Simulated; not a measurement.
# V(100) / 3 layers Au(100) / V(100): conductance against the set of pseudopotentials

Aim: how far does the set of pseudopotentials move the conductance of V(100) / 3 layers Au(100) / V(100), and what does each rung cost?

Method: unnamed-code plane-wave DFT, PBE, JTH PAW files; ballistic transport by layer matching (Landauer), zero bias, in the first sound run; inputs show where later runs differ, in the unnamed code.

### 1. The starting structure

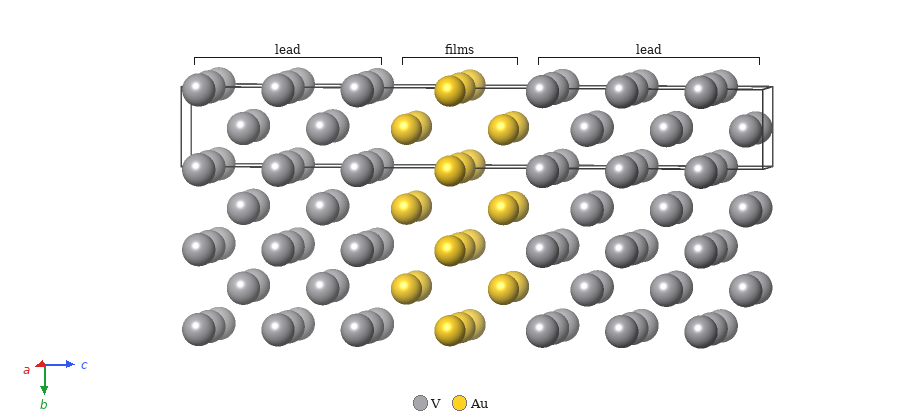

The cell as given, from the side, with the c axis across the page (vanadium grey, gold yellow). 2×3×1 cells are drawn. Some periodic images of atoms are drawn too.

The cell holds 14 atoms: 11 V and 3 Au. Its edges and angles: a = 3.026 Å, b = 3.026 Å, c = 22.199 Å, α = 90.0°, β = 90.0°, γ = 90.0°. It derives from V and Au. Regions: lead, 11 atoms (11 V); films, 3 atoms (3 Au). The structure is stacked along c, and the current runs across the ab planes.

### 2. Rung 1

This rung of a ladder sets the set of pseudopotentials to jth, with a cutoff of 1410 eV. Energies from -0.27 to 0.27 eV in steps of 0.036 eV cover the slope of the Fermi function at 300 K, so the program can form a conductance.

File input.yaml:

```yaml
crystal:
  lattice:
    - [3.026, 0.0, 0.0]
    - [0.0, 3.026, 0.0]
    - [0.0, 0.0, 22.1987788557]
  atoms:
    - { symbol: V, position: [0.0, 0.0, 0.0340784511] }
    - { symbol: V, position: [0.5, 0.5, 0.1022353533] }
    - { symbol: V, position: [0.0, 0.0, 0.1703922556] }
    - { symbol: V, position: [0.5, 0.5, 0.2385491578] }
    - { symbol: V, position: [0.0, 0.0, 0.30670606] }
    - { symbol: Au, position: [0.5, 0.5, 0.382496857] }
    - { symbol: Au, position: [0.0, 0.0, 0.4659215489] }
    - { symbol: Au, position: [0.5, 0.5, 0.5493462407] }
    - { symbol: V, position: [0.0, 0.0, 0.6251370378] }
    - { symbol: V, position: [0.5, 0.5, 0.69329394] }
    - { symbol: V, position: [0.0, 0.0, 0.7614508422] }
    - { symbol: V, position: [0.5, 0.5, 0.8296077444] }
    - { symbol: V, position: [0.0, 0.0, 0.8977646467] }
    - { symbol: V, position: [0.5, 0.5, 0.9659215489] }
kpoints:
  mp_grid: { grid: [10, 10, 2] }
hamiltonian:
  xc: pbe
  pseudopotentials: { kind: paw, source: jth }
scf:
  occupations: { method: fermi_dirac, width: 0.1 }
output:
  transmission:
    leads: [[0, 1]]
    kmesh: [16, 16]
    e_range: [-0.27, 0.27]
    de: 0.036
```

On the command line:

```
dft run input.yaml --threads 4 --pin off --max-ram 8192MiB --backend cpu --events-out ev --progress --plain --runs-dir out
```

Numbers of over 12 decimals in the logs are rounded to 6 here.

The program printed:

```text
Warning: <dir> the checks of this V dataset prove no rule for summing its radial tables, as where they were carried onto another mesh than they were made on, and Gregory's rule is taken, under which a leading mesh point left out moves its sums only by what lay on the interval it spanned. That does not make them correct, and they differ from Quantum ESPRESSO's on this file; a re-export a fraction of a mesh step off can move them. hamiltonian.pseudopotentials.radial_quadrature: simpson_from_first_knot sums it by `pw.x`'s rule; on a PAW file no value gives `pw.x`'s numbers. What more to know: hamiltonian.pseudopotentials.radial_quadrature, in the input reference
Warning: <dir> the checks of this Au dataset prove no rule for summing its radial tables, as where they were carried onto another mesh than they were made on, and Gregory's rule is taken, under which a leading mesh point left out moves its sums only by what lay on the interval it spanned. That does not make them correct, and they differ from Quantum ESPRESSO's on this file; a re-export a fraction of a mesh step off can move them. hamiltonian.pseudopotentials.radial_quadrature: simpson_from_first_knot sums it by `pw.x`'s rule; on a PAW file no value gives `pw.x`'s numbers. What more to know: hamiltonian.pseudopotentials.radial_quadrature, in the input reference
Engine: dft, aarch64-unknown-linux-gnu
Pseudopotentials: kind: paw
Pseudopotential: V, paw, valence charge 13, recommended cutoff 1410 eV (normal), V.paw
Pseudopotential: Au, paw, valence charge 11, recommended cutoff 750 eV (normal), Au.paw
Functional definition: PBE
  parameter kappa = 0.804
  parameter beta = 0.066725
  exchange = pbe_x(kappa = kappa, mu = beta*pi^2/3)
  correlation = pbe_c(beta = beta)
Crystal: 14 atoms, lattice volume = 203.267 Å³
Basis set: ecut = 1410 eV, 24443 PW (Γ)
Bands: 106, of which v1, the nominal top of the filled ones, is band 88 counted from 1 (87 counted from 0)
Symmetry: 16 space group operations
Space group: P4/mmm (ITA 123), of the structure as read, at distance tolerance 5.9e-5 Å
k-points: 42 of 200
Non-local potential: V, projectors of the file, l = 0: 2, l = 1: 2, l = 2: 2
Non-local potential: Au, projectors of the file, l = 0: 2, l = 1: 2, l = 2: 2
PAW form: soft (Blöchl's): semilocal exchange-correlation on the pseudo side does not see the compensation charge
PAW one-centre angular grid: V, 590 points (default); XC on 64 Gauss nodes
PAW one-centre angular grid: Au, 590 points (default); XC on 64 Gauss nodes
Initial density: superposition of atomic densities (chi_scale 0.1, normalization cell, long waves of neutral atoms (reshape's long-wave potential 23.01 eV rms, cloud 2.89 Å wide))
Initial wavefunctions: pseudopotential atomic-orbital guess
Functional: x = pbe(κ = 0.804, μ = 0.219515), c = pbe(β = 0.066725)
SCF iter   1: F=—  HF=-63834.779245 eV  |F-HF|=—  |Δ(HF+E_count)|=         —  Δρ=5.91e-1  dr2=1.57e4  ethr=3.10e-3  ⟨swp⟩=5.9  Hψ=19298  notcnv=0
preconditioner: auto → Kerker (q_TF=auto, 2.664 Å⁻¹)  [metal: Δε(μ)=0.001 eV  Ē_g=3.804 eV  σ=0.100 eV  W_gap=0.00  n_scr=62 (ndim 8)  ℏωp=24.4 eV  f_vac=0.000  D(μ)=22.17/eV (n_scr^D=274)]
SCF iter   2: F=—  HF=-63758.049173 eV  |F-HF|=—  |Δ(HF+E_count)|=    7.67e1  Δρ=4.10e-1  dr2=2.10e2  ethr=3.10e-3  ⟨swp⟩=17.5  Hψ=58003  notcnv=0  defer=35
SCF iter   3: F=—  HF=-63667.419816 eV  |F-HF|=—  |Δ(HF+E_count)|=    9.06e1  Δρ=1.30e-1  dr2=4.87e2  ethr=3.10e-3  ⟨swp⟩=15.3  Hψ=36550  notcnv=0  defer=128
SCF iter   4: F=—  HF=-63667.063258 eV  |F-HF|=—  |Δ(HF+E_count)|=   3.57e-1  Δρ=8.08e-2  dr2=4.06e1  ethr=3.10e-3  ⟨swp⟩=8.1  Hψ=11631  notcnv=0  defer=59
SCF iter   5: F=—  HF=-63671.762423 eV  |F-HF|=—  |Δ(HF+E_count)|=    4.70e0  Δρ=3.45e-2  dr2=1.25e1  ethr=3.10e-3  ⟨swp⟩=7.9  Hψ=14047  notcnv=0  defer=65
SCF iter   6: F=—  HF=-63671.172944 eV  |F-HF|=—  |Δ(HF+E_count)|=   5.89e-1  Δρ=1.49e-2  dr2=4.29e0  ethr=3.10e-3  ⟨swp⟩=4.0  Hψ=8198  notcnv=0  defer=15
SCF iter   7: F=—  HF=-63671.055623 eV  |F-HF|=—  |Δ(HF+E_count)|=   1.17e-1  Δρ=7.13e-3  dr2=9.57e-1  ethr=2.44e-3  ⟨swp⟩=3.3  Hψ=6596  notcnv=0  defer=9
SCF iter   8: F=—  HF=-63671.068311 eV  |F-HF|=—  |Δ(HF+E_count)|=   1.27e-2  Δρ=2.56e-3  dr2=2.00e-1  ethr=5.44e-4  ⟨swp⟩=5.4  Hψ=9483  notcnv=0  defer=32
SCF iter   9: F=—  HF=-63671.071538 eV  |F-HF|=—  |Δ(HF+E_count)|=   3.23e-3  Δρ=2.12e-3  dr2=1.24e-1  ethr=1.14e-4  ⟨swp⟩=3.2  Hψ=6601  notcnv=0  defer=20
SCF iter  10: F=—  HF=-63671.068810 eV  |F-HF|=—  |Δ(HF+E_count)|=   2.73e-3  Δρ=1.22e-3  dr2=5.40e-2  ethr=7.05e-5  ⟨swp⟩=2.2  Hψ=4944  notcnv=0  defer=8
SCF iter  11: F=—  HF=-63671.067117 eV  |F-HF|=—  |Δ(HF+E_count)|=   1.69e-3  Δρ=3.24e-4  dr2=3.20e-3  ethr=3.07e-5  ⟨swp⟩=2.9  Hψ=6240  notcnv=0  defer=5
SCF iter  12: F=—  HF=-63671.067336 eV  |F-HF|=—  |Δ(HF+E_count)|=   2.19e-4  Δρ=1.90e-4  dr2=2.01e-4  ethr=1.82e-6  ⟨swp⟩=4.1  Hψ=8536  notcnv=0  defer=6
SCF iter  13: F=—  HF=-63671.067326 eV  |F-HF|=—  |Δ(HF+E_count)|=   1.03e-5  Δρ=1.11e-4  dr2=5.44e-5  ethr=1.14e-7  ⟨swp⟩=3.9  Hψ=8784  notcnv=0  defer=2
SCF iter  14: F=—  HF=-63671.067359 eV  |F-HF|=—  |Δ(HF+E_count)|=   3.31e-5  Δρ=3.07e-5  dr2=2.44e-6  ethr=3.09e-8  ⟨swp⟩=2.9  Hψ=7253  notcnv=0  defer=4
SCF iter  15: F=—  HF=-63671.067359 eV  |F-HF|=—  |Δ(HF+E_count)|=   5.62e-8  Δρ=1.22e-5  dr2=5.02e-7  ethr=1.39e-9  ⟨swp⟩=3.9  Hψ=9015  notcnv=0  defer=1
SCF iter  16: F=—  HF=-63671.067359 eV  |F-HF|=—  |Δ(HF+E_count)|=   5.91e-8  Δρ=7.05e-6  dr2=1.91e-7  ethr=2.85e-10  ⟨swp⟩=3.1  Hψ=7228  notcnv=0
SCF iter  17: F=-63671.067359 eV  HF=-63671.067359 eV  |F-HF|=2.04e-9  |Δ(HF+E_count)|=   2.43e-8  Δρ=1.42e-6  dr2=1.92e-9  ethr=5.68e-11  ⟨swp⟩=16.6  Hψ=20475  notcnv=0
SCF 1 converged in 17 iterations: F = -63671.067359 eV  dr2 = 1.92e-9
  greatest PAW one-centre occupation: 0.997 electrons in one spin orbital (limit 2), on the V atom at site 13 (counted from 0), in its partial waves of l = 0
transmission: 232 of 2295 steps passed
transmission: 459 of 2295 steps passed
[...]
transmission: 2295 of 2295 steps passed
SCF converged after 17 iterations
Free energy (F): -63671.067359 eV
Harris-Foulkes:  -63671.067359 eV  (|F-HF|=2.04e-9)
Internal energy: -63670.433621 eV  (E = F + TS)
E sigma→0 (E₀):  -63670.750490 eV
Entropy (-TS):   -0.633738 eV (-45.267 meV/atom)
Fermi energy:    16.528722 eV
--- Per-component energies (eV) ---
  E_band       = -1225.000332
  E_kinetic    = 3696.605375
  E_local      = -17547.067128  (includes V_loc(G=0)·N_el)
  E_nonlocal   = 3022.254392
  E_hartree    = 6702.324978
  E_xc         = -1391.667672
  E_vxc        = -1730.870797  (∫ρ·V_xc dr)
  E_paw        = -41355.782894  (= ΣΔE_a)
  E_vpaw       = -2070.571998  (= ΣTr[D̂ρ^β])
  E_aug_tail   = -0.000034  (compensation charges beyond the density's cutoff)
  E_ewald      = -16797.100638
  E_smearing   = -0.633738  (= −TS)
  E_closure    = -0.000000  (closes the sum)
  Σ components = -63671.067359   (vs F -63671.067359, Δ=0.00e0)
--- Band table (eV; the first three rows and the last of 42) ---
  k-point 0: bands = [... 84 lower, 16.9107, 16.9115, 16.9115, 16.9334, 17.0083, 17.0363, 17.0363, 17.2022, ... 14 higher]
  k-point 1: bands = [... 84 lower, 16.9114, 16.9145, 16.9145, 16.9328, 17.0096, 17.0221, 17.0221, 17.2007, ... 14 higher]
  k-point 2: bands = [... 84 lower, 16.7168, 16.7848, 16.8354, 16.8513, 16.8537, 16.8765, 17.0269, 17.1467, ... 14 higher]
  k-point 41: bands = [... 84 lower, 16.2899, 16.2899, 16.3173, 16.3173, 17.2667, 17.2667, 17.5499, 17.5499, ... 14 higher]
--- Transmission ---
  basis      : 277 plane waves across, 51 finite elements along
  points     : 45, standing for a mesh of 16 x 16
  filling    : by the input's occupations and mesh, since the crystals that have channels conduct as metals do. If one of these is a semiconductor, that mesh has misplaced its level
  energies   : 16 from -0.270000 to 0.270000 eV about the Fermi level, 0.036000 eV apart; the leads are filled to 0.000000 eV, and channels, transmission and decay are at 0.018000 eV
  crystal 0  : V1, at the sites [0, 1], period 1.5130 Å, over 16.64 Å; its Hamiltonian steps by up to 1.2 meV
    offset         : up to 0.0000 Å between an atom of the period and one for which it stands
    filled         : 10.1 meV over the level at which it is neutral
    channels       : 2.511719e0 a spin
    conductance    : 2.1326e15 S/m² at 300 K; may be off by some 0.0 % by where its bands' edges are placed, 5.8 % from the k-mesh, 1.1 % from the distance to neutral
    slowest decay  : 0.0252 /Å at (0.3750, 0.2500)
  junction   : crystal 0 to crystal 0, -0.60 to 20.09 Å
    transmission   : 5.525332e-1 a spin
    conductance    : 4.7351e14 S/m² at 300 K (4.1328e14 on every other point, 4.7278e14 on every other energy)
    error estimate : 0.2 % from the energy spacing and 0.0 % from band edges of the leads and from resonances (wavevectors taken as independent; lower de), 19.2 % from the k-mesh, 1.0 % from the steps of its leads' Hamiltonians or their offsets (lay more layers), 1.2 % from the distance to neutral
    resistance     : 1.6429e-3 Ω µm² beyond half of each lead's own
```

The job ended after 25 min (4 threads of Arm Neoverse V1, shared host; peak memory 4.7 GiB).

This run has no spin polarisation, although V can carry a moment.

Numbers from this step:

```
free energy                                                                : -63671.0674 eV
energy at zero smearing                                                    : -63670.7505 eV
Fermi energy                                                               : 16.53 eV
cell area                                                                  : 9.157 Å²
step of the lead's potential                                               : 1.2 meV
ballistic conductance of the lead                                          : 2.13e15 S/m²
estimated errors of the lead's conductance                                 : 0, 5.8, 1.1 % (band edges, k-mesh, distance from neutral)
lead conductance per cell                                                  : 2.520 G₀
conductance of the junction                                                : 4.74e14 S/m²
junction conductance per cell                                              : 0.5596 G₀
estimated errors of the junction's conductance                             : 0.2, 0, 19.2, 1, 1.2 % (energy step, band edges, k-mesh, leads' steps, distance from neutral)
area resistance that the stack adds (contact term taken off, spin by spin) : 1.643 fΩ m²
```

Per spin. The transmission, zone mean by energy, zero at the Fermi level:

| energy (eV) | transmission, zone mean |
| --- | --- |
| -0.270 | 0.491 |
| -0.234 | 0.527 |
| -0.198 | 0.528 |
| -0.162 | 0.556 |
| -0.126 | 0.601 |
| -0.090 | 0.619 |
| -0.054 | 0.625 |
| -0.018 | 0.550 |
| 0.018 | 0.553 |
| 0.054 | 0.536 |
| 0.090 | 0.484 |
| 0.126 | 0.497 |
| 0.162 | 0.475 |
| 0.198 | 0.450 |
| 0.234 | 0.470 |
| 0.270 | 0.455 |

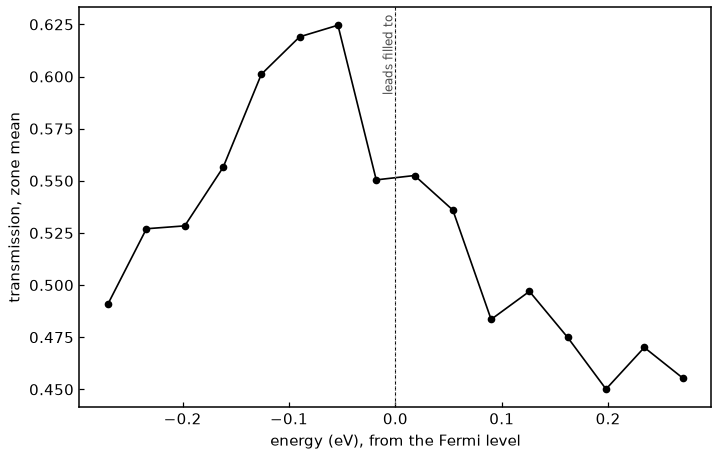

Transmission, zone mean against energy.

Per spin. Open channels, zone mean, lead against energy, zero at the Fermi level:

| energy (eV) | open channels, zone mean, lead |
| --- | --- |
| -0.270 | 2.67 |
| -0.234 | 2.86 |
| -0.198 | 2.82 |
| -0.162 | 2.79 |
| -0.126 | 2.86 |
| -0.090 | 2.78 |
| -0.054 | 2.68 |
| -0.018 | 2.53 |
| 0.018 | 2.51 |
| 0.054 | 2.36 |
| 0.090 | 2.29 |
| 0.126 | 2.07 |
| 0.162 | 2.07 |
| 0.198 | 1.95 |
| 0.234 | 1.95 |
| 0.270 | 1.86 |

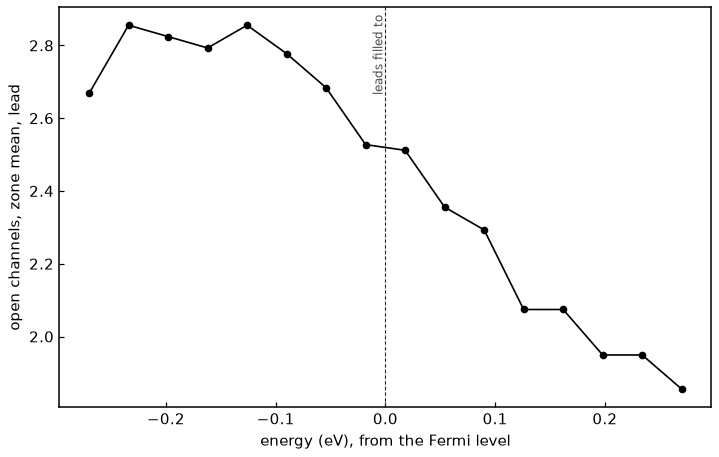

Open channels, zone mean, lead against energy.

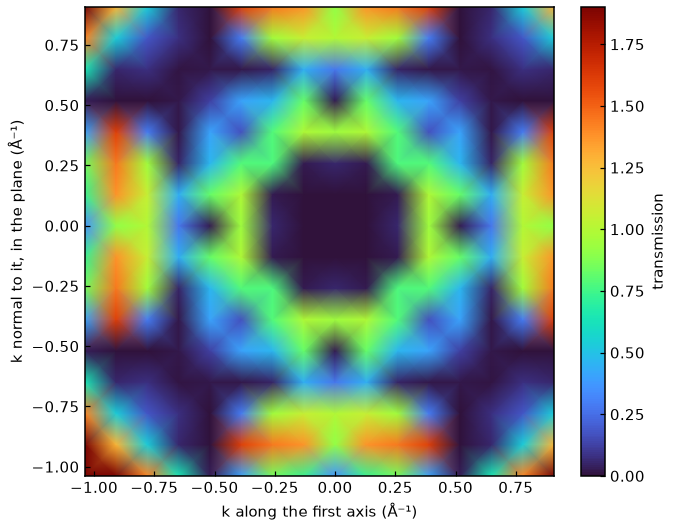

Transmission over k1 and k2. At -0.0180 eV from the Fermi level (the log's summary may quote the solved energy on the other side of it).

The lead's potential steps by 1.2 meV from period to period, small in itself. The program estimates the junction's conductance to 19 % from the k-mesh, 1.2 % from the leads' distance from neutral and 1 % from their steps.

By hand: 1/G − 1/G_lead = 1/0.4735 − 1/2.133 = 1.64 fΩ m² with G in 10¹⁵ S/m².

### 3. Rung 2, cutoff 1142.88 eV

This rung of a ladder sets the set of pseudopotentials to nc-default, with a cutoff of 1142.88 eV.

This step: unnamed-code plane-wave DFT, PBE, norm-conserving files; ballistic transport by layer matching (Landauer), zero bias (unnamed code).

input.yaml: that of step 2 with these lines changed.

```diff
@@ -24,3 +24,3 @@
   xc: pbe
-  pseudopotentials: { kind: paw, source: jth }
+  pseudopotentials: { kind: nc }
 scf:
```

The program printed:

```text
[...]
Crystal: 14 atoms, lattice volume = 203.267 Å³
Basis set: ecut = 1142.878222 eV, 17863 PW (Γ)
Bands: 120, of which v1, the nominal top of the filled ones, is band 100 counted from 1 (99 counted from 0)
Symmetry: 16 space group operations
[...]
k-points: 42 of 200
[...]
--- Transmission ---
  basis      : 221 plane waves across, 58 finite elements along
  points     : 45, standing for a mesh of 16 x 16
[...]
filled         : 10.0 meV over the level at which it is neutral
    channels       : 2.542969e0 a spin
[...]
slowest decay  : 0.0631 /Å at (0.3125, 0.3125)
  junction   : crystal 0 to crystal 0, -0.45 to 20.23 Å
    transmission   : 5.479939e-1 a spin
[...]
resistance     : 1.6571e-3 Ω µm² beyond half of each lead's own
[key lines of the parts left out:]
SCF converged after 24 iterations
Free energy (F): -35068.653482 eV
Fermi energy:    17.511650 eV
```

Elapsed: 17 min, on 4 threads; peak memory 3.3 GiB; 58 min of CPU time.

Numbers from this step:

- free energy: -35068.6535 eV
- energy at zero smearing: -35068.3384 eV
- Fermi energy: 17.51 eV
- step of the lead's potential: 1.9 meV
- estimated errors of the lead's conductance: 0, 5.8, 1 % (band edges, k-mesh, distance from neutral)
- lead conductance per cell: 2.513 G₀
- conductance of the junction: 4.70e14 S/m²
- junction conductance per cell: 0.5555 G₀
- estimated errors of the junction's conductance: 0.2, 0, 19.3, 1.6, 1.2 % (energy step, band edges, k-mesh, leads' steps, distance from neutral)
- area resistance that the stack adds (contact term taken off, spin by spin): 1.657 fΩ m²

The conductance of the junction is 4.7e14 S/m², 0.73 % under the 4.7e14 S/m² of the last finished run, within the error estimates, leads' steps apart, of 19 and 19 %.

### 4. Rung 3, cutoff 1142.88 eV

This rung of a ladder sets the set of pseudopotentials to nc-standard, with a cutoff of 1142.88 eV.

This step: unnamed-code plane-wave DFT, PBE, norm-conserving files (standard); ballistic transport by layer matching (Landauer), zero bias (unnamed code).

input.yaml: that of step 3 with these lines changed.

```diff
@@ -24,3 +24,3 @@
   xc: pbe
-  pseudopotentials: { kind: nc }
+  pseudopotentials: { kind: nc, accuracy: standard }
 scf:
```

The program printed:

```text
[...]
Crystal: 14 atoms, lattice volume = 203.267 Å³
Basis set: ecut = 1142.878222 eV, 17863 PW (Γ)
Bands: 120, of which v1, the nominal top of the filled ones, is band 100 counted from 1 (99 counted from 0)
Symmetry: 16 space group operations
[...]
k-points: 42 of 200
[...]
--- Transmission ---
  basis      : 221 plane waves across, 58 finite elements along
  points     : 45, standing for a mesh of 16 x 16
[...]
filled         : 10.2 meV over the level at which it is neutral
    channels       : 2.511719e0 a spin
[...]
slowest decay  : 0.0087 /Å at (0.3750, 0.2500)
  junction   : crystal 0 to crystal 0, -0.45 to 20.23 Å
    transmission   : 5.469357e-1 a spin
[...]
resistance     : 1.6628e-3 Ω µm² beyond half of each lead's own
[key lines of the parts left out:]
SCF converged after 24 iterations
Free energy (F): -34191.343859 eV
Fermi energy:    17.498953 eV
```

Wall time 17 min (4 threads); peak memory 3.3 GiB; 59 min of CPU time.

This step gave:

- free energy: -34191.3439 eV
- energy at zero smearing: -34191.0286 eV
- Fermi energy: 17.50 eV
- estimated errors of the lead's conductance: 0, 5.8, 1.1 % (band edges, k-mesh, distance from neutral)
- lead conductance per cell: 2.514 G₀
- conductance of the junction: 4.69e14 S/m²
- junction conductance per cell: 0.5541 G₀
- estimated errors of the junction's conductance: 0.2, 3, 19.3, 1.6, 1.2 % (energy step, band edges, k-mesh, leads' steps, distance from neutral)
- area resistance that the stack adds (contact term taken off, spin by spin): 1.663 fΩ m²

Per spin. Transmission, zone mean against energy, zero at the Fermi level:

| energy (eV) | transmission, zone mean |
| --- | --- |
| -0.270 | 0.487 |
| -0.234 | 0.524 |
| -0.198 | 0.525 |
| -0.162 | 0.552 |
| -0.126 | 0.596 |
| -0.090 | 0.613 |
| -0.054 | 0.612 |
| -0.018 | 0.551 |
| 0.018 | 0.547 |
| 0.054 | 0.531 |
| 0.090 | 0.482 |
| 0.126 | 0.493 |
| 0.162 | 0.456 |
| 0.198 | 0.447 |
| 0.234 | 0.467 |
| 0.270 | 0.452 |

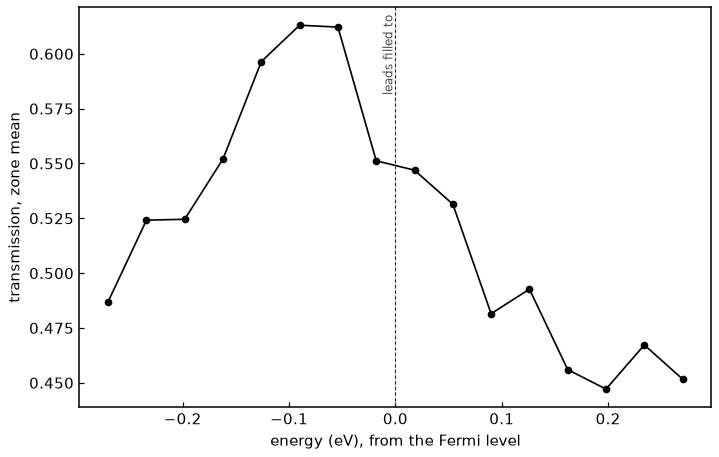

Transmission, zone mean, plotted against energy.

The conductance of the junction is 4.7e14 S/m², 0.25 % under the 4.7e14 S/m² of the last finished run, within the error estimates, leads' steps apart, of 19 and 19 %.

(Continued in part 2 of 2.)

[Logs are printed without paths, hosts, clocks, repeated set-up lines and the standing remarks that a program may print on its own settings, such as how far it seeks lower states.]

[Hosts, paths, dates, database ids (printed as entryN), source tags and the programs' standing remarks are cut or masked in the printed files.]
